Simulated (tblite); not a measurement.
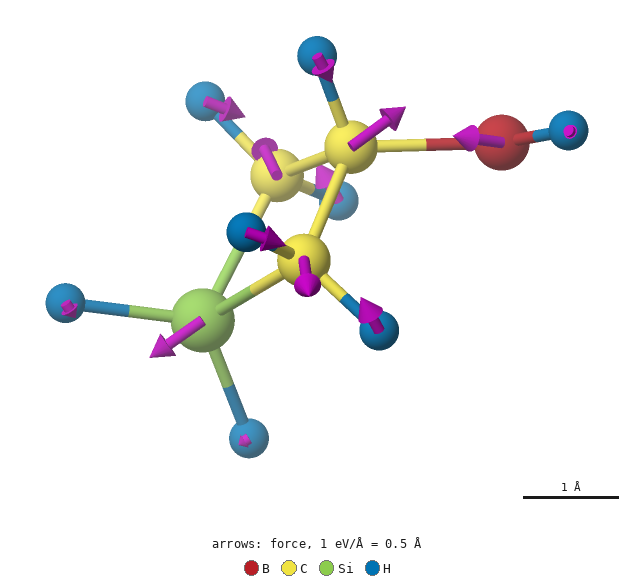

Starting geometry of C3H8BSi (multiplicity 2) with the computed forces as purple arrows. The picture is a ball-and-stick view, seen from a free direction.

These are results of tblite 0.8.0, GFN2-xTB geometry optimisation, gas phase, not measurements. 

**Is this structure relaxed? If not, where do the atoms go?**

It isn't relaxed: the largest force vector, on a C atom, is 1.72 eV/Å. The final displacements have little in common with the starting forces (cosine between the two patterns 0.23). After 86 geometry steps the energy has fallen by 36.0 kJ/mol. The largest move after the best rigid fit is that of an H atom, 0.43 Å. Largest moves by element: H 0.43 Å, B 0.42 Å, C 0.12 Å, Si 0.10 Å. Some distances before and after: B–C 1.598 → 1.536 Å, C–Si 1.856 → 1.908 Å, C–C 1.530 → 1.569 Å, C–H 1.114 → 1.089 Å. Bond angles that change, for instance: H–Si–H 120.3° → 111.0°, C–B–H 120.5° → 128.9°, Si–C–H 112.0° → 118.6°. Among other motions, torsion angles change about B–C by about 25°.

Time and hardware: the GFN2-xTB geometry optimisation behind this (13 atoms in its input) took 0.36 s on one thread of Arm Neoverse V2, with a peak memory of 0.18 GiB. The host was shared, so the time is rough.
